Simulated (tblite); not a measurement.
# Run report: C₄H₃F₃S (charge −1), geometry relaxation (part 1 of 2)

The run: geometry relaxation of C₄H₃F₃S, charge −1, multiplicity 2. Method and program: GFN2-xTB geometry optimisation, gas phase (tblite 0.8.0).

It belongs to a series of runs on one base structure; here: electron added.

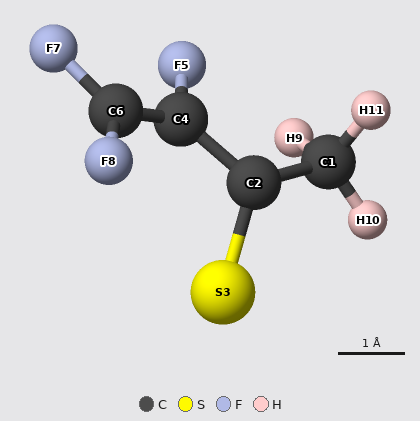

**Figure 1.** The input geometry (ball-and-stick view, seen at a tilt; atoms are numbered from 1 in the order of the input). Bond lengths as drawn: C–C 1.32 to 1.51 Å, C–F 1.37 to 1.38 Å, C–H 1.10 to 1.13 Å and C–S 1.74 Å.

Key numbers:

| quantity | value |
| --- | --- |
| outcome | converged |
| total energy | −754.3382 eV |
| hardware | 1 CPU thread, shared host |
| peak memory | 0.18 GiB |

Input:
```
{"job": {"kind": "relax", "xc": "GFN2-xTB", "basis": "xTB"}, "charge": -1, "multiplicity": 2}
C     -1.711500    -0.249600    -0.113500
C     -0.445800     0.578800    -0.178700
S     -0.270700     1.549400    -1.610700
C      0.749700    -0.209200     0.197800
F      0.602700    -1.570500     0.274900
C      1.933500     0.307400     0.480900
F      2.930400    -0.582400     0.809400
F      2.188800     1.656000     0.453300
H     -1.379100    -1.268200    -0.465300
H     -2.504800     0.097700    -0.795700
H     -2.087700    -0.306800     0.921800
```

The first line tells a small driver script what to run in tblite; the rest is the geometry in Å.

Command:
```bash
OMP_NUM_THREADS=1 python <driver script> task.json out
```

The program's output:
```
step      E/eV     max force
  0    -753.48317    3.296
  1    -753.67102    1.727
  2    -753.80060    1.335
  3    -753.90159    0.891
  4    -753.98099    0.743
  5    -754.05039    0.679
  6    -754.11437    0.642
  7    -754.15745    0.632
  8    -754.19153    0.573
  9    -754.21791    0.446
 10    -754.23903    0.369
 11    -754.25043    0.260
 12    -754.25625    0.187
 13    -754.26085    0.247
 14    -754.26622    0.270
 15    -754.27045    0.189
 16    -754.27301    0.172
 17    -754.27529    0.179
 18    -754.27868    0.229
 19    -754.28357    0.309
 20    -754.28936    0.299
 21    -754.29503    0.209
 22    -754.29989    0.185
 23    -754.30413    0.163
 24    -754.30794    0.130
 25    -754.31028    0.130
 26    -754.31175    0.132
 27    -754.31305    0.123
 28    -754.31451    0.107
 29    -754.31655    0.120
 30    -754.31892    0.132
 31    -754.32142    0.149
 32    -754.32417    0.147
 33    -754.32691    0.131
 34    -754.32891    0.112
 35    -754.33072    0.186
 36    -754.33234    0.125
 37    -754.33404    0.118
 38    -754.33457    0.079
 39    -754.33543    0.063
 40    -754.33603    0.051
 41    -754.33641    0.054
 42    -754.33692    0.068
 43    -754.33737    0.058
 44    -754.33770    0.049
 45    -754.33791    0.035
 46    -754.33804    0.022
 47    -754.33810    0.016
 48    -754.33813    0.012
 49    -754.33815    0.012
 50    -754.33817    0.009
```

Trajectory as extended XYZ (Å, eV, eV/Å), 43 of the 51 frames kept, from step=0 to step=50:
```
11
Properties=species:S:1:pos:R:3:forces:R:3 step=0 energy=-753.48317
C    -1.7115   -0.2496   -0.1135    0.3020  -0.7110  -0.2570
C    -0.4458    0.5788   -0.1787    0.9060  -1.1330  -1.0280
S    -0.2707    1.5494   -1.6107   -0.0350   0.0570   0.7800
C     0.7497   -0.2092    0.1978   -2.8930   1.2560  -0.9560
F     0.6027   -1.5705    0.2749    0.2990   0.0180   0.4550
C     1.9335    0.3074    0.4809    0.8450   0.2140   0.1650
F     2.9304   -0.5824    0.8094    0.5160   1.1200   0.0170
F     2.1888    1.6560    0.4533    0.5120  -1.3930   0.3490
H    -1.3791   -1.2682   -0.4653   -0.9140   0.6320   0.4380
H    -2.5048    0.0977   -0.7957    0.4410   0.0520   0.4170
H    -2.0877   -0.3068    0.9218    0.0220  -0.1110  -0.3800
11
Properties=species:S:1:pos:R:3:forces:R:3 step=1 energy=-753.67102
C    -1.7072   -0.2597   -0.1172    0.0730  -0.1330  -0.0560
C    -0.4329    0.5626   -0.1934   -0.2620  -0.7890  -1.1380
S    -0.2712    1.5502   -1.5995   -0.0440   0.3410   0.5190
C     0.7084   -0.1913    0.1842    0.6340   0.8440   0.0190
F     0.6069   -1.5702    0.2813    0.0900   0.1820   0.4480
C     1.9456    0.3105    0.4832   -1.4570  -0.8470  -0.3760
F     2.9378   -0.5664    0.8097    0.5350   0.8210   0.0370
F     2.1961    1.6361    0.4582    0.7100  -0.4780   0.3260
H    -1.3921   -1.2592   -0.4591   -0.6920   0.0720   0.2440
H    -2.4985    0.0985   -0.7897    0.3460   0.0760   0.3000
H    -2.0874   -0.3084    0.9163    0.0680  -0.0890  -0.3250
11
Properties=species:S:1:pos:R:3:forces:R:3 step=2 energy=-753.80060
C    -1.7034   -0.2679   -0.1203   -0.1370   0.2800   0.0880
C    -0.4299    0.5396   -0.2217   -0.8810  -0.2620  -0.9680
S    -0.2723    1.5566   -1.5841   -0.0600   0.6090   0.1400
C     0.6954   -0.1662    0.1766    0.8680  -0.6780   0.2160
F     0.6109   -1.5669    0.2929   -0.0220   0.3580   0.4150
C     1.9273    0.2976    0.4781   -0.2740  -0.2050  -0.1100
F     2.9513   -0.5429    0.8105    0.1600   0.6730  -0.0500
F     2.2126    1.6163    0.4668    0.5830  -0.2980   0.2830
H    -1.4117   -1.2527   -0.4512   -0.4600  -0.5790   0.0220
H    -2.4889    0.1002   -0.7811    0.1390   0.1440   0.1050
H    -2.0860   -0.3109    0.9076    0.0850  -0.0410  -0.1410
11
Properties=species:S:1:pos:R:3:forces:R:3 step=4 energy=-753.98099
C    -1.7080   -0.2730   -0.1245   -0.2320  -0.2860  -0.2040
C    -0.4506    0.4900   -0.3033    0.4090  -0.0620  -0.0850
S    -0.2779    1.6033   -1.5594   -0.1350   0.6640  -0.1130
C     0.6897   -0.1687    0.1674    0.0860  -0.5010  -0.1090
F     0.6148   -1.5488    0.3330   -0.1800  -0.2360   0.3810
C     1.9129    0.2833    0.4704    0.4730   0.3880   0.0290
F     2.9798   -0.4780    0.8096    0.1490  -0.1630   0.0430
F     2.2653    1.5740    0.4935    0.2140   0.4460   0.0840
H    -1.4661   -1.2773   -0.4391   -0.3880  -0.6310  -0.0540
H    -2.4742    0.1128   -0.7672   -0.4480   0.2560  -0.2780
H    -2.0802   -0.3151    0.8935    0.0530   0.1250   0.3070
11
Properties=species:S:1:pos:R:3:forces:R:3 step=5 energy=-754.05039
C    -1.7159   -0.2829   -0.1318   -0.1190  -0.3450  -0.3090
C    -0.4502    0.4633   -0.3458    0.6320  -0.0510   0.0680
S    -0.2841    1.6429   -1.5497   -0.1750   0.3350   0.1360
C     0.6913   -0.1802    0.1605    0.0150  -0.0300  -0.2430
F     0.6121   -1.5459    0.3623   -0.1890  -0.4330   0.3560
C     1.9139    0.2841    0.4665    0.5430   0.4050   0.0400
F     2.9982   -0.4501    0.8105    0.0930  -0.4780   0.0700
F     2.2970    1.5648    0.5089   -0.0540   0.6220  -0.0400
H    -1.5029   -1.3047   -0.4343   -0.3930  -0.3780  -0.0480
H    -2.4779    0.1254   -0.7671   -0.4680   0.1590  -0.2460
H    -2.0760   -0.3140    0.8941    0.1150   0.1940   0.2160
11
Properties=species:S:1:pos:R:3:forces:R:3 step=6 energy=-754.11437
C    -1.7258   -0.2968   -0.1444    0.0430  -0.2250  -0.3060
C    -0.4414    0.4368   -0.3868    0.5050  -0.1070   0.1290
S    -0.2935    1.6867   -1.5366   -0.1890  -0.0880   0.4310
C     0.6988   -0.1922    0.1504    0.0800   0.3080  -0.2710
F     0.6058   -1.5508    0.3977   -0.1120  -0.2890   0.2840
C     1.9230    0.2911    0.4629    0.4200   0.2480   0.0200
F     3.0171   -0.4327    0.8125   -0.0120  -0.5860   0.0630
F     2.3262    1.5686    0.5227   -0.2860   0.5570  -0.1440
H    -1.5459   -1.3388   -0.4309   -0.3780  -0.0200  -0.0390
H    -2.4897    0.1399   -0.7710   -0.2870  -0.0250  -0.0900
H    -2.0692   -0.3091    0.8976    0.2160   0.2280  -0.0780
11
Properties=species:S:1:pos:R:3:forces:R:3 step=7 energy=-754.15745
C    -1.7314   -0.3069   -0.1567    0.1400  -0.0470  -0.2010
C    -0.4298    0.4218   -0.4061    0.2210  -0.1840   0.1060
S    -0.3025    1.7103   -1.5226   -0.1630  -0.2840   0.5400
C     0.7097   -0.1979    0.1415    0.1540   0.3370  -0.1700
F     0.5997   -1.5579    0.4226    0.0050   0.0310   0.1950
C     1.9361    0.3000    0.4613    0.1820   0.0440  -0.0220
F     3.0263   -0.4352    0.8146   -0.0880  -0.4160   0.0360
F     2.3367    1.5832    0.5274   -0.3280   0.2840  -0.1670
H    -1.5760   -1.3605   -0.4307   -0.3310   0.1850  -0.0440
H    -2.5025    0.1476   -0.7756   -0.0580  -0.1570   0.0450
H    -2.0610   -0.3018    0.8984    0.2660   0.2080  -0.3180
11
Properties=species:S:1:pos:R:3:forces:R:3 step=8 energy=-754.19153
C    -1.7328   -0.3135   -0.1685    0.1720   0.0960  -0.0720
C    -0.4182    0.4102   -0.4139   -0.0700  -0.2160   0.0290
S    -0.3117    1.7202   -1.5041   -0.1180  -0.2700   0.4910
C     0.7220   -0.1983    0.1332    0.1920   0.1790  -0.0010
F     0.5954   -1.5616    0.4422    0.1180   0.3030   0.1160
C     1.9502    0.3080    0.4602   -0.0520  -0.1090  -0.0680
F     3.0293   -0.4475    0.8167   -0.1210  -0.1540   0.0100
F     2.3356    1.6007    0.5263   -0.2550  -0.0160  -0.1480
H    -1.6010   -1.3724   -0.4325   -0.2500   0.2260  -0.0660
H    -2.5132    0.1494   -0.7788    0.1280  -0.2010   0.1050
H    -2.0501   -0.2924    0.8933    0.2570   0.1640  -0.3980
11
Properties=species:S:1:pos:R:3:forces:R:3 step=10 energy=-754.23903
C    -1.7270   -0.3207   -0.1895    0.0570   0.0610   0.0270
C    -0.4046    0.3780   -0.4307   -0.1830  -0.0520  -0.0490
S    -0.3316    1.7289   -1.4520   -0.0380   0.0270   0.1750
C     0.7420   -0.1943    0.1219    0.0150  -0.1800   0.2170
F     0.5975   -1.5489    0.4802    0.2100   0.3010   0.0420
C     1.9687    0.3148    0.4543   -0.1880  -0.1230  -0.1040
F     3.0300   -0.4651    0.8202   -0.1020   0.1230   0.0000
F     2.3267    1.6182    0.5192   -0.0630  -0.2280  -0.1140
H    -1.6546   -1.3821   -0.4383   -0.0380   0.0340  -0.1120
H    -2.5204    0.1441   -0.7786    0.2040  -0.0540  -0.0080
H    -2.0212   -0.2703    0.8674    0.1260   0.0900  -0.0760
11
Properties=species:S:1:pos:R:3:forces:R:3 step=11 energy=-754.25043
C    -1.7240   -0.3234   -0.1963   -0.0070  -0.0270   0.0190
C    -0.4033    0.3633   -0.4419   -0.0530   0.0380  -0.0150
S    -0.3390    1.7350   -1.4300   -0.0190   0.1090   0.0750
C     0.7449   -0.1951    0.1216   -0.1030  -0.1560   0.1810
F     0.6032   -1.5382    0.4955    0.1690   0.0810   0.0560
C     1.9701    0.3137    0.4498   -0.1180  -0.0560  -0.0950
F     3.0302   -0.4639    0.8215   -0.0820   0.0950   0.0150
F     2.3257    1.6158    0.5161   -0.0240  -0.1430  -0.1210
H    -1.6758   -1.3850   -0.4416    0.0340  -0.0450  -0.1110
H    -2.5174    0.1422   -0.7780    0.1310   0.0370  -0.0910
H    -2.0091   -0.2616    0.8573    0.0710   0.0660   0.0870
11
Properties=species:S:1:pos:R:3:forces:R:3 step=12 energy=-754.25625
C    -1.7227   -0.3260   -0.1999   -0.0320  -0.0570   0.0120
C    -0.4031    0.3549   -0.4499    0.0260   0.0600   0.0310
S    -0.3434    1.7412   -1.4162   -0.0080   0.1220   0.0400
C     0.7436   -0.1974    0.1241   -0.1390  -0.0550   0.1130
F     0.6094   -1.5315    0.5058    0.1040  -0.1130   0.0770
C     1.9683    0.3118    0.4454   -0.0410  -0.0050  -0.0840
F     3.0297   -0.4601    0.8225   -0.0680   0.0330   0.0310
F     2.3260    1.6110    0.5127   -0.0190  -0.0360  -0.1330
H    -1.6877   -1.3877   -0.4449    0.0670  -0.0690  -0.0930
H    -2.5132    0.1424   -0.7791    0.0670   0.0780  -0.1250
H    -2.0014   -0.2560    0.8535    0.0430   0.0410   0.1300
11
Properties=species:S:1:pos:R:3:forces:R:3 step=13 energy=-754.26085
C    -1.7221   -0.3285   -0.2018   -0.0390  -0.0500   0.0030
C    -0.4031    0.3506   -0.4544    0.0470   0.0400   0.0680
S    -0.3465    1.7473   -1.4056    0.0020   0.1080   0.0340
C     0.7404   -0.1999    0.1286   -0.1220   0.0320   0.0520
F     0.6160   -1.5288    0.5141    0.0350  -0.2290   0.0850
C     1.9657    0.3100    0.4406    0.0220   0.0270  -0.0750
F     3.0275   -0.4571    0.8238   -0.0530  -0.0150   0.0450
F     2.3253    1.6069    0.5073   -0.0170   0.0490  -0.1380
H    -1.6941   -1.3904   -0.4493    0.0800  -0.0530  -0.0580
H    -2.5085    0.1437   -0.7823    0.0270   0.0840  -0.1160
H    -1.9950   -0.2512    0.8530    0.0180   0.0080   0.1020
11
Properties=species:S:1:pos:R:3:forces:R:3 step=14 energy=-754.26622
C    -1.7220   -0.3312   -0.2033   -0.0350  -0.0190  -0.0110
C    -0.4032    0.3481   -0.4552    0.0350  -0.0040   0.0850
S    -0.3498    1.7547   -1.3933    0.0160   0.0740   0.0460
C     0.7352   -0.2027    0.1361   -0.0640   0.0790  -0.0020
F     0.6247   -1.5302    0.5238   -0.0450  -0.2560   0.0730
C     1.9627    0.3083    0.4332    0.0710   0.0420  -0.0680
F     3.0223   -0.4555    0.8263   -0.0300  -0.0410   0.0590
F     2.3221    1.6037    0.4968   -0.0050   0.1100  -0.1310
H    -1.6974   -1.3935   -0.4562    0.0800  -0.0060  -0.0020
H    -2.5020    0.1463   -0.7888   -0.0010   0.0660  -0.0690
H    -1.9873   -0.2455    0.8545   -0.0220  -0.0440   0.0210
11
Properties=species:S:1:pos:R:3:forces:R:3 step=15 energy=-754.27045
C    -1.7223   -0.3328   -0.2040   -0.0180   0.0160  -0.0220
C    -0.4035    0.3484   -0.4511    0.0060  -0.0390   0.0650
S    -0.3517    1.7604   -1.3833    0.0280   0.0350   0.0700
C     0.7306   -0.2048    0.1440    0.0050   0.0490  -0.0200
F     0.6315   -1.5358    0.5312   -0.0940  -0.1580   0.0420
C     1.9610    0.3075    0.4258    0.0740   0.0320  -0.0670
F     3.0158   -0.4566    0.8295   -0.0040  -0.0190   0.0650
F     2.3173    1.6038    0.4841    0.0160   0.0990  -0.1110
H    -1.6954   -1.3949   -0.4628    0.0660   0.0380   0.0470
H    -2.4962    0.1490   -0.7959   -0.0110   0.0360  -0.0100
H    -1.9817   -0.2416    0.8566   -0.0680  -0.0900  -0.0590
11
Properties=species:S:1:pos:R:3:forces:R:3 step=17 energy=-754.27529
C    -1.7233   -0.3325   -0.2051    0.0150   0.0320  -0.0200
C    -0.4040    0.3500   -0.4404   -0.0060  -0.0160  -0.0030
S    -0.3513    1.7657   -1.3710    0.0380  -0.0150   0.1080
C     0.7273   -0.2072    0.1527    0.0600  -0.0550  -0.0020
F     0.6334   -1.5471    0.5378   -0.0840   0.0980  -0.0080
C     1.9626    0.3082    0.4146    0.0160  -0.0190  -0.0690
F     3.0077   -0.4597    0.8363    0.0260   0.0640   0.0600
F     2.3116    1.6089    0.4642    0.0370  -0.0240  -0.0730
H    -1.6864   -1.3933   -0.4674    0.0270   0.0400   0.0530
H    -2.4910    0.1530   -0.8037   -0.0090  -0.0020   0.0390
H    -1.9812   -0.2432    0.8562   -0.1190  -0.1030  -0.0860
11
Properties=species:S:1:pos:R:3:forces:R:3 step=18 energy=-754.27868
C    -1.7237   -0.3318   -0.2071    0.0270   0.0210  -0.0080
C    -0.4037    0.3490   -0.4348    0.0040   0.0250  -0.0260
S    -0.3499    1.7700   -1.3585    0.0400  -0.0280   0.1120
C     0.7267   -0.2098    0.1572    0.0660  -0.0890   0.0060
F     0.6310   -1.5527    0.5433   -0.0530   0.2210  -0.0260
C     1.9652    0.3085    0.4047   -0.0140  -0.0570  -0.0650
F     3.0042   -0.4589    0.8431    0.0380   0.1030   0.0530
F     2.3103    1.6119    0.4489    0.0360  -0.1010  -0.0530
H    -1.6810   -1.3915   -0.4680    0.0010   0.0050   0.0180
H    -2.4884    0.1561   -0.8075   -0.0110  -0.0200   0.0390
H    -1.9851   -0.2482    0.8527   -0.1340  -0.0780  -0.0500
11
Properties=species:S:1:pos:R:3:forces:R:3 step=19 energy=-754.28357
C    -1.7241   -0.3313   -0.2109    0.0290  -0.0040   0.0110
C    -0.4027    0.3457   -0.4292    0.0150   0.0780  -0.0240
S    -0.3475    1.7781   -1.3354    0.0410  -0.0260   0.0960
C     0.7259   -0.2144    0.1633    0.0640  -0.0850   0.0020
F     0.6264   -1.5573    0.5535   -0.0120   0.3070  -0.0350
C     1.9691    0.3077    0.3878   -0.0230  -0.1000  -0.0490
F     3.0006   -0.4543    0.8547    0.0460   0.1240   0.0430
F     2.3105    1.6138    0.4250    0.0240  -0.1680  -0.0340
H    -1.6754   -1.3896   -0.4683   -0.0300  -0.0510  -0.0460
H    -2.4844    0.1610   -0.8124   -0.0170  -0.0440   0.0220
H    -1.9930   -0.2569    0.8459   -0.1370  -0.0310   0.0120
11
Properties=species:S:1:pos:R:3:forces:R:3 step=20 energy=-754.28936
C    -1.7240   -0.3314   -0.2160    0.0130  -0.0370   0.0350
C    -0.4009    0.3410   -0.4248    0.0130   0.1200   0.0150
S    -0.3442    1.7892   -1.3031    0.0370  -0.0010   0.0550
C     0.7252   -0.2202    0.1702    0.0540  -0.0250  -0.0190
F     0.6207   -1.5579    0.5675    0.0220   0.2970  -0.0250
C     1.9739    0.3046    0.3655    0.0050  -0.1310  -0.0210
F     2.9978   -0.4448    0.8703    0.0480   0.1100   0.0330
F     2.3124    1.6123    0.3947    0.0060  -0.1870  -0.0220
H    -1.6711   -1.3888   -0.4695   -0.0550  -0.1020  -0.1180
H    -2.4794    0.1668   -0.8180   -0.0250  -0.0700  -0.0050
H    -2.0048   -0.2681    0.8372   -0.1190   0.0250   0.0730
11
Properties=species:S:1:pos:R:3:forces:R:3 step=21 energy=-754.29503
C    -1.7237   -0.3327   -0.2205   -0.0140  -0.0670   0.0490
C    -0.3991    0.3372   -0.4213   -0.0080   0.1290   0.0750
S    -0.3405    1.8009   -1.2700    0.0230   0.0410   0.0010
C     0.7247   -0.2250    0.1759    0.0350   0.0680  -0.0490
F     0.6158   -1.5533    0.5817    0.0330   0.1750   0.0060
C     1.9788    0.2988    0.3434    0.0590  -0.1210   0.0090
F     2.9965   -0.4327    0.8861    0.0510   0.0520   0.0300
F     2.3150    1.6067    0.3653   -0.0040  -0.1390  -0.0260
H    -1.6694   -1.3899   -0.4728   -0.0640  -0.1130  -0.1640
H    -2.4746    0.1710   -0.8232   -0.0280  -0.0900  -0.0290
H    -2.0179   -0.2783    0.8294   -0.0820   0.0650   0.0960
11
Properties=species:S:1:pos:R:3:forces:R:3 step=23 energy=-754.30413
C    -1.7241   -0.3390   -0.2253   -0.0450  -0.0580   0.0280
C    -0.3979    0.3372   -0.4103   -0.0610   0.0700   0.1340
S    -0.3349    1.8228   -1.2155   -0.0310   0.0840  -0.0650
C     0.7252   -0.2274    0.1831   -0.0120   0.1420  -0.0590
F     0.6115   -1.5388    0.6070   -0.0010  -0.0920   0.0580
C     1.9901    0.2833    0.3082    0.1170  -0.0230   0.0320
F     2.9964   -0.4129    0.9133    0.0580  -0.0700   0.0360
F     2.3179    1.5913    0.3149    0.0400   0.0190  -0.0440
H    -1.6715   -1.3967   -0.4887   -0.0390  -0.0090  -0.1170
H    -2.4669    0.1718   -0.8339   -0.0180  -0.1070  -0.0270
H    -2.0403   -0.2890    0.8212   -0.0080   0.0440   0.0240
11
Properties=species:S:1:pos:R:3:forces:R:3 step=24 energy=-754.30794
C    -1.7253   -0.3429   -0.2260   -0.0320  -0.0170   0.0070
C    -0.3994    0.3422   -0.3981   -0.0630   0.0220   0.1120
S    -0.3326    1.8337   -1.1923   -0.0690   0.0740  -0.0680
C     0.7261   -0.2257    0.1862   -0.0240   0.0920  -0.0200
F     0.6099   -1.5333    0.6187   -0.0150  -0.1160   0.0540
C     1.9983    0.2748    0.2921    0.0870   0.0170   0.0360
F     2.9966   -0.4069    0.9274    0.0420  -0.0760   0.0210
F     2.3183    1.5848    0.2882    0.0900   0.0470  -0.0390
H    -1.6707   -1.3996   -0.5006   -0.0160   0.0520  -0.0530
H    -2.4637    0.1684   -0.8404   -0.0160  -0.0950  -0.0150
H    -2.0520   -0.2928    0.8189    0.0150   0.0010  -0.0350
11
Properties=species:S:1:pos:R:3:forces:R:3 step=25 energy=-754.31028
C    -1.7267   -0.3450   -0.2253   -0.0070   0.0170  -0.0100
C    -0.4019    0.3482   -0.3866   -0.0380   0.0000   0.0610
S    -0.3317    1.8396   -1.1829   -0.0940   0.0440  -0.0460
C     0.7270   -0.2231    0.1877   -0.0240   0.0180   0.0290
F     0.6081   -1.5315    0.6238   -0.0120  -0.0610   0.0340
C     2.0046    0.2698    0.2845    0.0230   0.0420   0.0280
F     2.9974   -0.4056    0.9357    0.0250  -0.0580   0.0040
F     2.3198    1.5818    0.2724    0.1240   0.0270  -0.0270
H    -1.6682   -1.3997   -0.5090    0.0030   0.0720  -0.0040
H    -2.4629    0.1637   -0.8443   -0.0190  -0.0690  -0.0100
H    -2.0601   -0.2956    0.8179    0.0200  -0.0320  -0.0590
```

Cost: the GFN2-xTB geometry optimisation behind this (11 atoms in its input) needed 0.24 s of wall time on one thread of Arm Neoverse V2. The machine was shared with other jobs.
